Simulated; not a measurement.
Geometry relaxation, with input and output: GdAu₂Si₂ (part 1 of 2)

System: GdAu₂Si₂ (I4/mmm, 5 atoms in the cell).
Method: DFT PBE, scalar-relativistic, plane waves, PAW, spin-polarised.

The structure was built on a prototype by a generator; it need not be a known phase. Figures and captions count atoms from 1; the log counts them from 0 in places.

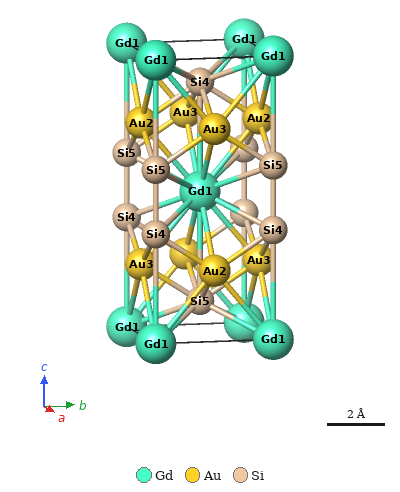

*The structure as given in the input (ball-and-stick view of the cell 2 times as large as that of the calculation, set on its symmetry axes, seen slightly off an axis; atoms are numbered from 1 in the order of the input). An atom can appear more than once, as a periodic image.*

Input file:
```yaml
crystal:
  lattice:
    - [-2.1558382672, 2.1558382672, 5.1040817211]
    - [2.1558382672, -2.1558382672, 5.1040817211]
    - [2.1558382672, 2.1558382672, -5.1040817211]
  atoms:
    - { symbol: Gd, position: [0.0, 0.0, 0.0], spin: 7.62 }
    - { symbol: Au, position: [0.75, 0.25, 0.5] }
    - { symbol: Au, position: [0.25, 0.75, 0.5] }
    - { symbol: Si, position: [0.3862461836, 0.3862461836, 0.0] }
    - { symbol: Si, position: [0.6137538164, 0.6137538164, 0.0] }
basis:
  ecutwfc: 420
kpoints:
  mp_grid: { grid: [10, 10, 10] }
hamiltonian:
  xc: pbe
scf:
  occupations: { method: gaussian, width: 0.05 }
  lower_state_search: "off"
output:
  forces: true
  stress: true
  eigenvalues: true
  populations: true
  hubbard: { sites: [{ species: Gd, l: f }] }
magnetization:
  spin_polarized: true
relax:
  adjacent_minimum: "off"
  f_tol: 0.005
  max_steps: 80
  cell: { stress_tol: 0.05 }
```

Hardware: 8 threads of Intel Xeon @ 2.50GHz (Skylake/Cascade Lake), 32 GiB of memory available, shared host.

Command:
```bash
dft run input.yaml --threads 8 --pin off --max-ram 14336MiB --backend cpu --events-out ev --progress --plain --runs-dir out
```

The program's output:
```
Gd: projections on atomic orbitals take those of the free atom [Kr 4d10] 4f7 5s2 5p6 5d1 6s2, of charge +0.00 (hamiltonian.pseudopotentials.projection_atoms); the dataset's partial waves leave at most 2.5e-4 of an orbital's norm unspanned inside its sphere
Engine: dft, x86_64-unknown-linux-gnu
Pseudopotentials: kind: paw
Pseudopotential: Gd, paw, valence charge 18, recommended cutoff 420 eV (normal), Gd.paw
Pseudopotential: Au, paw, valence charge 19, recommended cutoff 420 eV (normal), Au.paw
Pseudopotential: Si, paw, valence charge 4, recommended cutoff 420 eV (normal), Si.paw
Functional definition: PBE
  parameter kappa = 0.804
  parameter beta = 0.06672455060314922
  exchange = pbe_x(kappa = kappa, mu = beta*pi^2/3)
  correlation = pbe_c(beta = beta)
Crystal: 5 atoms, lattice volume = 94.888 Å³
Basis set: ecut = 420 eV, 1857 PW (Γ), exchange–correlation on 80×80×80 points (8 copies of the dense FFT grid, shifted against one another)
Bands: 43, of which v1, the nominal top of the filled ones, is band 32 counted from 1 (31 counted from 0)
Symmetry: 16 space group operations
Space group: I4/mmm (ITA 139), of the structure as read, at distance tolerance 4.6e-5 Å
Magnetic group: BNS 139.531 (UNI 1191), of the structure as read, at distance tolerance 4.6e-5 Å
k-points: 102 of 1000
Non-local potential: Gd, projectors of the file, l = 0: 3, l = 1: 2, l = 2: 2, l = 3: 3
Non-local potential: Au, projectors of the file, l = 0: 3, l = 1: 2, l = 2: 2, l = 3: 1
Non-local potential: Si, projectors of the file, l = 0: 2, l = 1: 2, l = 2: 2
PAW form: soft (Blöchl's): semilocal exchange-correlation on the pseudo side does not see the compensation charge
PAW one-centre angular grid: Gd, 590 points (default); XC on 64 Gauss nodes
PAW one-centre angular grid: Au, 590 points (default); XC on 64 Gauss nodes
PAW one-centre angular grid: Si, 110 points (default); XC on 64 Gauss nodes
Initial density: superposition of atomic densities (chi_scale 0.1, normalization cell, long waves kept (reshape's long-wave potential 0.00 eV rms))
Starting moments: Σ|m| = 7.62 μB on 1 of 5 sites
Initial wavefunctions: pseudopotential atomic-orbital guess
Functional: x = pbe(κ = 0.804, μ = 0.2195149727645171), c = pbe(β = 0.06672455060314922)
SCF iter   1: F=—  HF=-36967.082598 eV  |F-HF|=—  |Δ(HF+E_count)|=         —  Δρ=5.49e-1 (↑2.48e-1 ↓5.49e-1)  dr2=1.02e3  dr2_m=2.95e1  M=1.819 μB ∫|m|=2.071 μB  β_m=0.02  ethr=3.10e-3  ⟨swp⟩=6.3  Hψ=33553  notcnv=0
Mixer restart at iter 1: flushing history
preconditioner: auto → Kerker (q_TF=auto, 2.555 Å⁻¹)  [metal: Δε(μ)=0.001 eV  Ē_g=8.573 eV  σ=0.050 eV  W_gap=0.01  n_scr=32 (ndim 8)  ℏωp=25.0 eV  f_vac=0.000  D(μ)=7.68/eV (n_scr^D=102)]
spin=Collinear: Kerker preconditioning applied to the charge; magnetization (m = ρ↑ − ρ↓) channel mixes plain (no charge-response kernel on spin).
SCF iter   2: F=—  HF=-36948.261921 eV  |F-HF|=—  |Δ(HF+E_count)|=    1.88e1  Δρ=5.23e-1 (↑2.25e-1 ↓5.23e-1)  dr2=8.58e2  dr2_m=2.86e1  M=1.209 μB ∫|m|=1.451 μB  β_m=0.02  ethr=3.10e-3  ⟨swp⟩=2.7  Hψ=16961  notcnv=0  defer=724
Mixer restart at iter 2: flushing history
SCF iter   3: F=—  HF=-36932.323962 eV  |F-HF|=—  |Δ(HF+E_count)|=    1.59e1  Δρ=4.94e-1 (↑2.08e-1 ↓4.94e-1)  dr2=7.39e2  dr2_m=2.67e1  M=0.907 μB ∫|m|=1.159 μB  β_m=0.03  ethr=3.10e-3  ⟨swp⟩=2.9  Hψ=16788  notcnv=0  defer=702
Mixer restart at iter 3: flushing history
SCF iter   4: F=—  HF=-36919.316797 eV  |F-HF|=—  |Δ(HF+E_count)|=    1.30e1  Δρ=3.12e-1 (↑1.77e-1 ↓3.12e-1)  dr2=3.97e2  dr2_m=7.89e0  M=2.575 μB ∫|m|=2.729 μB  β_m=0.04  ethr=3.10e-3  ⟨swp⟩=2.8  Hψ=15781  notcnv=0  defer=739
Mixer restart at iter 4: flushing history
SCF iter   5: F=—  HF=-36913.602044 eV  |F-HF|=—  |Δ(HF+E_count)|=    5.71e0  Δρ=1.48e-1 (↑1.38e-1 ↓1.48e-1)  dr2=7.44e1  dr2_m=1.15e1  M=6.934 μB ∫|m|=7.118 μB  β_m=0.62  ethr=3.10e-3  ⟨swp⟩=3.1  Hψ=14565  notcnv=0  defer=710
Mixer restart at iter 5: flushing history
SCF iter   6: F=—  HF=-36906.886420 eV  |F-HF|=—  |Δ(HF+E_count)|=    6.72e0  Δρ=1.02e-1 (↑6.79e-2 ↓1.02e-1)  dr2=2.10e1  dr2_m=4.57e0  M=6.909 μB ∫|m|=7.142 μB  β_m=0.13  ethr=3.10e-3  ⟨swp⟩=3.6  Hψ=18493  notcnv=0  defer=454
Mixer restart at iter 6: flushing history
SCF iter   7: F=—  HF=-36906.191703 eV  |F-HF|=—  |Δ(HF+E_count)|=   6.95e-1  Δρ=8.41e-2 (↑6.11e-2 ↓8.41e-2)  dr2=1.93e1  dr2_m=3.09e0  M=6.756 μB ∫|m|=6.992 μB  β_m=0.26  ethr=3.10e-3  ⟨swp⟩=1.7  Hψ=10005  notcnv=0  defer=459
Mixer restart at iter 7: flushing history
SCF iter   8: F=—  HF=-36905.196722 eV  |F-HF|=—  |Δ(HF+E_count)|=   9.95e-1  Δρ=5.99e-2 (↑5.00e-2 ↓5.99e-2)  dr2=1.65e1  dr2_m=1.45e0  M=6.575 μB ∫|m|=6.800 μB  β_m=0.61  ethr=3.10e-3  ⟨swp⟩=2.1  Hψ=10410  notcnv=0  defer=458
Mixer restart at iter 8: flushing history
SCF iter   9: F=—  HF=-36903.988591 eV  |F-HF|=—  |Δ(HF+E_count)|=    1.21e0  Δρ=3.85e-2 (↑3.10e-2 ↓3.85e-2)  dr2=9.30e0  dr2_m=4.32e-1  M=6.585 μB ∫|m|=6.787 μB  β_m=0.30  ethr=3.10e-3  ⟨swp⟩=2.2  Hψ=13387  notcnv=0  defer=486
Mixer restart at iter 9: flushing history
spin-set hold released at iteration 9 (site moments contracting): the magnetisation degrees of freedom join the quasi-Newton model from the next iteration; the mixer history was flushed
SCF iter  10: F=—  HF=-36904.471822 eV  |F-HF|=—  |Δ(HF+E_count)|=   4.83e-1  Δρ=3.60e-2 (↑2.29e-2 ↓3.60e-2)  dr2=3.86e0  dr2_m=4.91e-1  M=6.731 μB ∫|m|=6.926 μB  β_m=0.57  ethr=3.10e-3  ⟨swp⟩=2.7  Hψ=14604  notcnv=0  defer=497
SCF iter  11: F=—  HF=-36905.709643 eV  |F-HF|=—  |Δ(HF+E_count)|=    1.24e0  Δρ=2.28e-2 (↑7.48e-3 ↓2.28e-2)  dr2=1.50e0  dr2_m=7.77e-2  M=6.635 μB ∫|m|=6.787 μB  β_m=0.57  ethr=3.10e-3  ⟨swp⟩=3.4  Hψ=21536  notcnv=0  defer=690
SCF iter  12: F=—  HF=-36905.777761 eV  |F-HF|=—  |Δ(HF+E_count)|=   6.81e-2  Δρ=2.27e-2 (↑9.04e-3 ↓2.27e-2)  dr2=9.15e-1  dr2_m=4.61e-2  M=7.036 μB ∫|m|=7.179 μB  β_m=0.46  ethr=2.34e-3  ⟨swp⟩=3.5  Hψ=19100  notcnv=0  defer=548
SCF iter  13: F=—  HF=-36905.568404 eV  |F-HF|=—  |Δ(HF+E_count)|=   2.09e-1  Δρ=1.60e-2 (↑4.04e-3 ↓1.60e-2)  dr2=3.81e-1  dr2_m=3.50e-2  M=7.007 μB ∫|m|=7.169 μB  β_m=0.73  ethr=1.43e-3  ⟨swp⟩=2.5  Hψ=13195  notcnv=0  defer=588
SCF iter  14: F=—  HF=-36905.469503 eV  |F-HF|=—  |Δ(HF+E_count)|=   9.89e-2  Δρ=8.49e-3 (↑1.71e-3 ↓8.49e-3)  dr2=4.40e-2  dr2_m=2.11e-2  M=6.858 μB ∫|m|=7.045 μB  β_m=0.62  ethr=5.95e-4  ⟨swp⟩=3.2  Hψ=16129  notcnv=0  defer=590
SCF iter  15: F=—  HF=-36905.475336 eV  |F-HF|=—  |Δ(HF+E_count)|=   5.83e-3  Δρ=7.03e-3 (↑8.79e-4 ↓7.03e-3)  dr2=4.23e-2  dr2_m=1.24e-2  M=6.851 μB ∫|m|=7.035 μB  β_m=0.81  ethr=6.87e-5  ⟨swp⟩=1.5  Hψ=10017  notcnv=0  defer=589
SCF iter  16: F=—  HF=-36905.474286 eV  |F-HF|=—  |Δ(HF+E_count)|=   1.05e-3  Δρ=2.19e-3 (↑2.80e-4 ↓2.19e-3)  dr2=5.39e-3  dr2_m=1.07e-3  M=6.867 μB ∫|m|=7.052 μB  β_m=0.74  ethr=6.61e-5  ⟨swp⟩=1.7  Hψ=9315  notcnv=0  defer=589
SCF iter  17: F=—  HF=-36905.473686 eV  |F-HF|=—  |Δ(HF+E_count)|=   5.99e-4  Δρ=4.54e-4 (↑8.53e-5 ↓4.54e-4)  dr2=2.61e-4  dr2_m=4.63e-5  M=6.877 μB ∫|m|=7.062 μB  β_m=0.87  ethr=8.42e-6  ⟨swp⟩=2.0  Hψ=9413  notcnv=0  defer=589
SCF iter  18: F=—  HF=-36905.473660 eV  |F-HF|=—  |Δ(HF+E_count)|=   2.61e-5  Δρ=4.28e-5 (↑2.73e-5 ↓4.28e-5)  dr2=7.61e-6  dr2_m=1.06e-7  M=6.881 μB ∫|m|=7.067 μB  β_m=0.93  ethr=4.08e-7  ⟨swp⟩=2.0  Hψ=12327  notcnv=0  defer=589
SCF iter  19: F=—  HF=-36905.473654 eV  |F-HF|=—  |Δ(HF+E_count)|=   6.45e-6  Δρ=3.78e-5 (↑8.45e-6 ↓3.78e-5)  dr2=1.79e-6  dr2_m=3.70e-7  M=6.881 μB ∫|m|=7.066 μB  β_m=0.97  ethr=1.19e-8  ⟨swp⟩=1.5  Hψ=9085  notcnv=0  defer=589
SCF iter  20: F=—  HF=-36905.473654 eV  |F-HF|=—  |Δ(HF+E_count)|=   1.50e-7  Δρ=1.86e-5 (↑1.92e-6 ↓1.86e-5)  dr2=3.36e-7  dr2_m=8.23e-8  M=6.881 μB ∫|m|=7.066 μB  β_m=0.98  ethr=2.80e-9  ⟨swp⟩=1.2  Hψ=8214  notcnv=0  defer=589
iter 21 did not close the SCF: its close was put off until two iterations running show no level that it waits for move by more than its bar (scf_convergence_deferred on its scf_iter line)
SCF iter  21: F=-36905.473654 eV  HF=-36905.473654 eV  |F-HF|=2.01e-9  |Δ(HF+E_count)|=   3.52e-8  Δρ=1.95e-6 (↑4.93e-7 ↓1.95e-6)  dr2=2.36e-9  dr2_m=1.04e-9  M=6.881 μB ∫|m|=7.066 μB  β_m=0.94  ethr=1.56e-10  ⟨swp⟩=11.2  Hψ=42821  notcnv=0
iter 22 did not close the SCF: its close was put off until two iterations running show no level that it waits for move by more than its bar (scf_convergence_deferred on its scf_iter line)
SCF iter  22: F=-36905.473654 eV  HF=-36905.473654 eV  |F-HF|=2.11e-10  |Δ(HF+E_count)|=  2.62e-10  Δρ=2.88e-7 (↑1.53e-7 ↓2.88e-7)  dr2=2.63e-10  dr2_m=5.98e-12  M=6.881 μB ∫|m|=7.066 μB  β_m=0.97  ethr=3.68e-12  ⟨swp⟩=1.2  Hψ=21338  notcnv=0
SCF iter  23: F=-36905.473654 eV  HF=-36905.473654 eV  |F-HF|=7.28e-12  |Δ(HF+E_count)|=  2.18e-11  Δρ=3.14e-8 (↑3.14e-8 ↓3.04e-8)  dr2=4.19e-12  dr2_m=1.94e-14  M=6.881 μB ∫|m|=7.066 μB  ethr=1.00e-12  ⟨swp⟩=1.0  Hψ=17815  notcnv=0
SCF 1 converged in 23 iterations: F = -36905.473654 eV  dr2 = 4.19e-12
  greatest PAW one-centre occupation: 1.000 electrons in one spin orbital (limit 2), on the Au atom at site 2 (counted from 0), in its partial waves of l = 0
relax step   1: F+E_penalty+E_count = -36905.47365375 eV  Δ(F+E_penalty+E_count) = +0.000e0 eV  max|allowed force component| = 1.040e-1 eV/Å  Δτ_max = 0.0000 Å  P = -0.261 GPa  Ω = 94.888 Å³  (23 SCF iters, dr2 threshold 1.00e-7 eV, accepted)
Crystal: 5 atoms, lattice volume = 94.521 Å³
Basis set: ecut = 420 eV, 1841 PW (Γ), exchange–correlation on 80×80×80 points (8 copies of the dense FFT grid, shifted against one another)
Initial density: handed on by an earlier stage of this run
Starting moments: Σ|m| = 7.62 μB on 1 of 5 sites; this step starts from the density that it was given
Initial wavefunctions: those handed on with the density
iter 1 solved again at ethr=4.94e-6 eV; its pass at ethr=3.10e-3 eV (dr2=3.16e-3 eV) is discarded
SCF iter   1: F=—  HF=-36905.475450 eV  |F-HF|=—  |Δ(HF+E_count)|=         —  Δρ=7.92e-4 (↑7.19e-4 ↓7.92e-4)  dr2=2.99e-3  dr2_m=3.18e-4  M=6.890 μB ∫|m|=7.066 μB  β_m=0.30  ethr=4.94e-6  ⟨swp⟩=2.3  Hψ=39604  notcnv=0
preconditioner: auto → Kerker (q_TF=auto, 2.557 Å⁻¹)  [metal: Δε(μ)=0.007 eV  Ē_g=9.481 eV  σ=0.050 eV  W_gap=0.08  n_scr=32 (ndim 8)  ℏωp=25.9 eV  f_vac=0.000  D(μ)=1.81/eV (n_scr^D=10)]
spin=Collinear: Kerker preconditioning applied to the charge; magnetization (m = ρ↑ − ρ↓) channel mixes plain (no charge-response kernel on spin).
SCF iter   2: F=—  HF=-36905.475237 eV  |F-HF|=—  |Δ(HF+E_count)|=   2.13e-4  Δρ=6.35e-4 (↑5.13e-4 ↓6.35e-4)  dr2=1.50e-3  dr2_m=2.00e-4  M=6.891 μB ∫|m|=7.067 μB  β_m=0.63  ethr=4.67e-6  ⟨swp⟩=1.0  Hψ=8773  notcnv=0
SCF iter   3: F=—  HF=-36905.475075 eV  |F-HF|=—  |Δ(HF+E_count)|=   1.62e-4  Δρ=5.08e-4 (↑1.76e-4 ↓5.08e-4)  dr2=6.76e-4  dr2_m=3.05e-5  M=6.885 μB ∫|m|=7.062 μB  β_m=0.51  ethr=2.35e-6  ⟨swp⟩=2.0  Hψ=12621  notcnv=0
SCF iter   4: F=—  HF=-36905.474980 eV  |F-HF|=—  |Δ(HF+E_count)|=   9.56e-5  Δρ=2.68e-4 (↑7.60e-5 ↓2.68e-4)  dr2=1.12e-4  dr2_m=1.19e-5  M=6.892 μB ∫|m|=7.069 μB  β_m=0.50  ethr=1.06e-6  ⟨swp⟩=2.0  Hψ=12929  notcnv=0
SCF iter   5: F=—  HF=-36905.474958 eV  |F-HF|=—  |Δ(HF+E_count)|=   2.20e-5  Δρ=6.62e-5 (↑4.37e-5 ↓6.62e-5)  dr2=1.40e-5  dr2_m=6.86e-7  M=6.890 μB ∫|m|=7.068 μB  β_m=0.75  ethr=1.75e-7  ⟨swp⟩=1.7  Hψ=9963  notcnv=0
SCF iter   6: F=—  HF=-36905.474955 eV  |F-HF|=—  |Δ(HF+E_count)|=   2.67e-6  Δρ=1.27e-5 (↑1.11e-5 ↓1.27e-5)  dr2=7.52e-7  dr2_m=3.58e-8  M=6.890 μB ∫|m|=7.067 μB  β_m=0.87  ethr=2.18e-8  ⟨swp⟩=2.2  Hψ=12669  notcnv=0
SCF iter   7: F=—  HF=-36905.474955 eV  |F-HF|=—  |Δ(HF+E_count)|=   5.20e-8  Δρ=2.11e-5 (↑5.37e-6 ↓2.11e-5)  dr2=7.78e-7  dr2_m=6.43e-8  M=6.889 μB ∫|m|=7.067 μB  β_m=0.87  ethr=7.81e-10  ⟨swp⟩=5.8  Hψ=34147  notcnv=0
SCF iter   8: F=-36905.474955 eV  HF=-36905.474955 eV  |F-HF|=2.06e-9  |Δ(HF+E_count)|=   1.16e-7  Δρ=1.04e-6 (↑1.04e-6 ↓9.16e-7)  dr2=4.28e-9  dr2_m=7.29e-11  M=6.889 μB ∫|m|=7.067 μB  ethr=7.81e-10  ⟨swp⟩=2.9  Hψ=27231  notcnv=0
SCF 2 converged in 8 iterations: F = -36905.474955 eV  dr2 = 4.28e-9
relax step   2: F+E_penalty+E_count = -36905.47495496 eV  Δ(F+E_penalty+E_count) = -1.301e-3 eV  max|allowed force component| = 4.809e-2 eV/Å  Δτ_max = 0.0061 Å  P = +0.085 GPa  Ω = 94.521 Å³  energy of the carried Pulay correction = +9.913e-5 eV  (8 SCF iters, dr2 threshold 5.00e-7 eV, accepted)
Crystal: 5 atoms, lattice volume = 94.563 Å³
iter 1 solved again at ethr=9.01e-8 eV; its pass at ethr=3.10e-3 eV (dr2=5.77e-5 eV) is discarded
```

The PBE cell relaxation behind this (5 atoms in its input) needed 49 s of wall time on 8 threads of Intel Xeon Platinum 8259CL (Skylake/Cascade Lake). The machine was shared, so the time is rough. The program was a development build.
